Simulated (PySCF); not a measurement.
# 1,1-dibromoethane (C₂H₄Br₂): NMR shifts, electronic excitations and K edges in gas and solvents, part 2 of 2

PySCF 2.14.0. Atoms count from 0. Earlier steps stand in the parts before.

## Step 6: Excited states and response: CAM-B3LYP/def2-SVPD in benzene

The job: settings as JSON, then the geometry in Å.

```
{"job": {"kind": "uv", "xc": "CAM-B3LYP", "basis": "def2-SVPD", "solvent": "benzene", "nstates": 6, "ntriplets": 0}, "charge": 0, "multiplicity": 1}
C     -0.823818     0.134055    -0.063006
C      0.652378    -0.043379     0.175486
Br     1.695170     0.964177    -1.116927
Br     1.144207    -1.921289     0.151732
H     -1.083170     1.201854    -0.007279
H     -1.391689    -0.412529     0.704966
H     -1.109277    -0.248351    -1.052741
H      0.971882     0.327780     1.155378
```

Method: TDDFT CAM-B3LYP/def2-SVPD, vertical, IEF-PCM benzene (non-equilibrium linear response), core orbitals frozen in the response.

Output:

```text
coarse grid: 34912 points
cycle   1  E = -5226.4138797763  dE = -1.825e+00  |g| = 4.165e-01  |ddm| = 3.425e+00
cycle   2  E = -5226.3929731339  dE =  2.091e-02  |g| = 5.291e-01  |ddm| = 1.211e+00
cycle   3  E = -5226.4617222769  dE = -6.875e-02  |g| = 5.139e-02  |ddm| = 6.707e-01
cycle   4  E = -5226.4620958269  dE = -3.735e-04  |g| = 1.850e-02  |ddm| = 8.175e-02
cycle   5  E = -5226.4621753606  dE = -7.953e-05  |g| = 4.268e-03  |ddm| = 3.407e-02
cycle   6  E = -5226.4621815924  dE = -6.232e-06  |g| = 8.749e-04  |ddm| = 9.807e-03
final grid: 70056 points
cycle   7  E = -5226.4621428951  dE = -2.943e-07  |g| = 6.727e-04  |ddm| = 2.857e-03
cycle   8  E = -5226.4621429024  dE = -7.281e-09  |g| = 7.409e-04  |ddm| = 1.945e-03
cycle   9  E = -5226.4621430442  dE = -1.418e-07  |g| = 8.935e-05  |ddm| = 8.884e-04
cycle  10  E = -5226.4621430469  dE = -2.672e-09  |g| = 4.226e-05  |ddm| = 1.906e-04
cycle  11  E = -5226.4621430478  dE = -8.495e-10  |g| = 8.035e-06  |ddm| = 1.443e-04
converged SCF energy = -5226.4621430478

Static polarisability (au): isotropic 80.190, principal 64.783 78.234 97.553

Singlet excitations
state   eV       nm        f      main configurations
  1   5.6676    218.8   0.02691   H->L 0.89
  2   5.8246    212.9   0.00003   H-1->L 0.88
  3   6.0116    206.2   0.00115   H-2->L 0.80, H-1->L+1 0.14
  4   6.2374    198.8   0.00393   H-3->L 0.63, H->L+1 0.30
  5   7.1111    174.4   0.00118   H->L+1 0.57, H-3->L 0.33
  6   7.2461    171.1   0.00387   H-1->L+1 0.72, H-2->L 0.15
```

Run time: 18 s. Hardware: 1 thread of Arm Neoverse V1, shared host; peak memory 0.87 GiB.

This run: HOMO -9.31 eV, LUMO 0.06 eV; lowest singlet 5.67 eV.

## Step 7: TDDFT and polarisability: CAM-B3LYP/def2-SVPD in tetrahydrofuran

The job, as its differences from that of step 6:

```diff
@@ -1,2 +1,2 @@
-{"job": {"kind": "uv", "xc": "CAM-B3LYP", "basis": "def2-SVPD", "solvent": "benzene", "nstates": 6, "ntriplets": 0}, "charge": 0, "multiplicity": 1}
+{"job": {"kind": "uv", "xc": "CAM-B3LYP", "basis": "def2-SVPD", "solvent": "tetrahydrofuran", "nstates": 6, "ntriplets": 0}, "charge": 0, "multiplicity": 1}
 C     -0.823818     0.134055    -0.063006
```

With the program's defaults for keys left out, this is: TDDFT CAM-B3LYP/def2-SVPD, vertical, IEF-PCM tetrahydrofuran (non-equilibrium linear response), core orbitals frozen in the response.

Output:

```text
coarse grid: 34912 points
cycle   1  E = -5226.4172898098  dE = -1.828e+00  |g| = 4.122e-01  |ddm| = 3.425e+00
cycle   2  E = -5226.4008157407  dE =  1.647e-02  |g| = 5.075e-01  |ddm| = 1.171e+00
cycle   3  E = -5226.4637798162  dE = -6.296e-02  |g| = 4.899e-02  |ddm| = 6.570e-01
cycle   4  E = -5226.4641210716  dE = -3.413e-04  |g| = 1.807e-02  |ddm| = 7.625e-02
cycle   5  E = -5226.4641958324  dE = -7.476e-05  |g| = 3.992e-03  |ddm| = 3.309e-02
cycle   6  E = -5226.4642014170  dE = -5.585e-06  |g| = 8.476e-04  |ddm| = 9.496e-03
final grid: 70056 points
cycle   7  E = -5226.4641626223  dE = -2.718e-07  |g| = 6.516e-04  |ddm| = 2.725e-03
cycle   8  E = -5226.4641626320  dE = -9.755e-09  |g| = 7.138e-04  |ddm| = 1.895e-03
cycle   9  E = -5226.4641627626  dE = -1.306e-07  |g| = 7.874e-05  |ddm| = 8.620e-04
cycle  10  E = -5226.4641627649  dE = -2.254e-09  |g| = 4.078e-05  |ddm| = 1.763e-04
cycle  11  E = -5226.4641627656  dE = -7.776e-10  |g| = 6.253e-06  |ddm| = 1.383e-04
converged SCF energy = -5226.4641627656

Static polarisability (au): isotropic 91.087, principal 74.877 88.388 109.996

Singlet excitations
state   eV       nm        f      main configurations
  1   5.7151    216.9   0.02583   H->L 0.89
  2   5.8566    211.7   0.00004   H-1->L 0.88
  3   6.0544    204.8   0.00127   H-2->L 0.80, H-1->L+1 0.14
  4   6.2874    197.2   0.00456   H-3->L 0.64, H->L+1 0.28
  5   7.1588    173.2   0.00120   H->L+1 0.58, H-3->L 0.32
  6   7.2796    170.3   0.00415   H-1->L+1 0.71, H-2->L 0.15
```

Run time: 18 s. Hardware: 1 thread of Arm Neoverse V1, shared host; peak memory 0.87 GiB.

In short: HOMO -9.34 eV, LUMO 0.08 eV; lowest singlet 5.72 eV.

## Step 8: K-edge absorption: BHandHLYP/def2-SVPD+aug-pcX-1+pcseg-1

The job, as its differences from that of step 7:

```diff
@@ -1,2 +1,2 @@
-{"job": {"kind": "uv", "xc": "CAM-B3LYP", "basis": "def2-SVPD", "solvent": "tetrahydrofuran", "nstates": 6, "ntriplets": 0}, "charge": 0, "multiplicity": 1}
+{"job": {"kind": "xas", "xc": "BHandHLYP", "basis": {"default": "aug-pcX-1", "H": "pcseg-1", "Br": "def2-SVPD"}}, "charge": 0, "multiplicity": 1}
 C     -0.823818     0.134055    -0.063006
```

With the program's defaults for keys left out, this is: core-valence-separated TDA BHandHLYP/aug-pcX-1 H:pcseg-1 Br:def2-SVPD, K edges, non-relativistic, gas phase.

Output:

```text
coarse grid: 34912 points
cycle   1  E = -5226.1782236215  dE = -1.816e+00  |g| = 3.962e-01  |ddm| = 3.086e+00
cycle   2  E = -5226.1589048630  dE =  1.932e-02  |g| = 5.201e-01  |ddm| = 1.028e+00
cycle   3  E = -5226.2246561412  dE = -6.575e-02  |g| = 3.948e-02  |ddm| = 5.105e-01
cycle   4  E = -5226.2249447182  dE = -2.886e-04  |g| = 1.906e-02  |ddm| = 7.042e-02
cycle   5  E = -5226.2250283631  dE = -8.364e-05  |g| = 3.930e-03  |ddm| = 2.532e-02
cycle   6  E = -5226.2250332156  dE = -4.852e-06  |g| = 8.005e-04  |ddm| = 6.093e-03
final grid: 70056 points
cycle   7  E = -5226.2250116440  dE = -1.798e-07  |g| = 6.200e-04  |ddm| = 2.155e-03
cycle   8  E = -5226.2250116386  dE =  5.330e-09  |g| = 6.933e-04  |ddm| = 1.507e-03
cycle   9  E = -5226.2250117623  dE = -1.237e-07  |g| = 8.361e-05  |ddm| = 7.287e-04
cycle  10  E = -5226.2250117643  dE = -2.035e-09  |g| = 3.105e-05  |ddm| = 1.365e-04
cycle  11  E = -5226.2250117647  dE = -3.874e-10  |g| = 7.236e-06  |ddm| = 6.777e-05
converged SCF energy = -5226.2250117647

C K edge
   eV          f      from atoms
  285.276   0.01349   C0
  285.328   0.04666   C1
  285.505   0.08287   C1
  286.108   0.01088   C0
  286.137   0.00678   C0
  286.782   0.02418   C0
  287.007   0.02342   C0
  287.462   0.00773   C0
  288.076   0.01615   C0
  288.575   0.02488   C1
  288.595   0.00507   C0
  288.624   0.00650   C0
```

Run time: 8.4 s. Hardware: 1 thread of Arm Neoverse V1, shared host; peak memory 0.66 GiB.

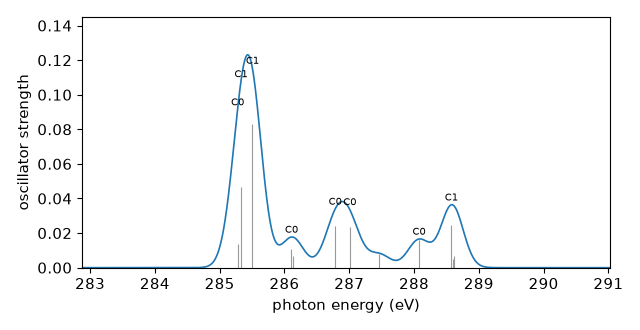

The C K edge. Lines are broadened to a width of 0.40 eV (Gaussian).

## Step 9: Side by side: NMR shifts

Shifts (ppm), means over like atoms, with basis size and wall time:

| run | C1 | C0 | H7 | H4 | functions | time |
| --- | --- | --- | --- | --- | --- | --- |
| PBE0/pcSseg-1 in benzene | 78.4 | 37.5 | 6.13 | 2.14 | 136 | 12 s |
| PBE0/pcSseg-1 in tetrahydrofuran | 79.7 | 38.0 | 6.26 | 2.18 | 136 | 11 s |

The continuum's effect on the ground state:

| solvent | ε | polarisation energy (Eh) | μ (D) |
| --- | --- | --- | --- |
| benzene | 2.27 | -0.0025 | 2.25 |
| tetrahydrofuran | 7.43 | -0.0049 | 2.51 |

## Step 10: Comparing the runs: electronic excitations

Excitations and ground-state properties, with basis size and wall time:

| run | lowest singlet (eV) | brightest (eV) | f | gap (eV) | α (Å³) | μ (D) | functions | time |
| --- | --- | --- | --- | --- | --- | --- | --- | --- |
| CAM-B3LYP/def2-SVPD | 5.64 | 5.64 | 0.019 | 9.31 | 10.29 | 1.96 | 154 | 26 s |
| CAM-B3LYP/def2-SVPD in benzene | 5.67 | 5.67 | 0.027 | 9.37 | 11.88 | 2.28 | 154 | 18 s |
| CAM-B3LYP/def2-SVPD in tetrahydrofuran | 5.72 | 5.72 | 0.026 | 9.42 | 13.50 | 2.58 | 154 | 18 s |

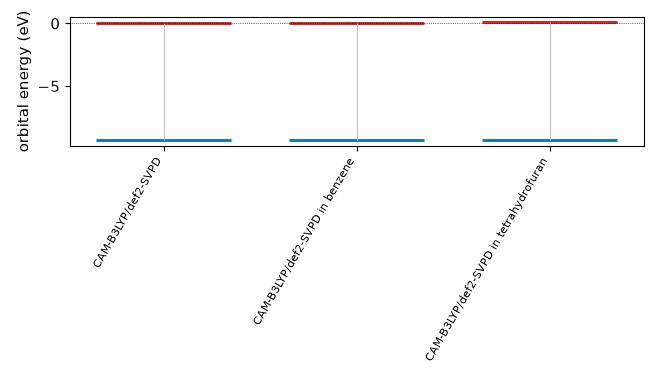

HOMO (blue) and LUMO (red) run by run.

The continuum's effect on the ground state:

| solvent | ε | polarisation energy (Eh) | μ (D) |
| --- | --- | --- | --- |
| benzene | 2.27 | -0.0026 | 2.28 |
| tetrahydrofuran | 7.43 | -0.0051 | 2.58 |

## Step 11: Results

The summary covers parts 1 to 2.

```
                                                                       quantity                                                  value
                                                                    point group                                                     Cs
                                           rotational constants (main isotopes)                                   5.27, 1.22, 1.02 GHz
                                13C shifts against TMS (PBE0/pcSseg-1, benzene)                                         78.4, 37.5 ppm
1H shifts against TMS (PBE0/pcSseg-1, benzene, means over atoms taken as alike)                                         6.13, 2.14 ppm
  shieldings of Br (PBE0/pcSseg-1, benzene, a mean where the table joins atoms)                                         Br2 1870.9 ppm
                                           lowest singlet (CAM-B3LYP/def2-SVPD)                            5.64 eV (220 nm), f = 0.019
                                          surface potential, least and greatest                                     -0.57 V and 1.35 V
                                                                       C K edge  first line 285.28 eV, strongest 285.50 eV (f = 0.083)
                                                       range of the shift of C1                                       78.4 to 79.7 ppm
                                                    range of the lowest singlet                                        5.64 to 5.72 eV
```

In words: C1 stands next to heavy halogen, whose spin-orbit shielding this run leaves out, so the computed shift lies too far downfield, most of all for carbon beside Br or I. H7 (hydrogen on an sp3 CH bonded to 2 Br) lies farthest downfield among hydrogen, at 6.13 ppm; its carbon carries Br, an electronegative neighbour. At PBE0/pcSseg-1: Shielding is most anisotropic at Br2, Br3 (span 1777 ppm, paramagnetic term -1250 ppm). The first singlet state (HOMO→LUMO 0.89) lies at 5.64 eV and is weak. The dipole moment, 1.96 D, compares with 2.14 D measured. At the C edge the strongest single line lifts a 1s electron of C1 into several orbitals, led by LUMO+2 (weight 0.59), 0.2 eV above the first line. Absolute edge energies from this method are off by several eV; spacings are better. Among the atoms with a shift in every run: Across the 2 runs the shift of C1 moves most, between 78.4 (PBE0/pcSseg-1 in benzene) and 79.7 ppm (PBE0/pcSseg-1 in tetrahydrofuran). Part of that comes from the computed reference. The lowest singlet runs from 5.64 eV (CAM-B3LYP/def2-SVPD) to 5.72 eV (CAM-B3LYP/def2-SVPD in tetrahydrofuran), while the orbital gap spans 9.31 to 9.42 eV. The lowest state need not be the same one in every run. Spin-orbit coupling is left out, which matters for shieldings and couplings at and beside the heavy atoms.
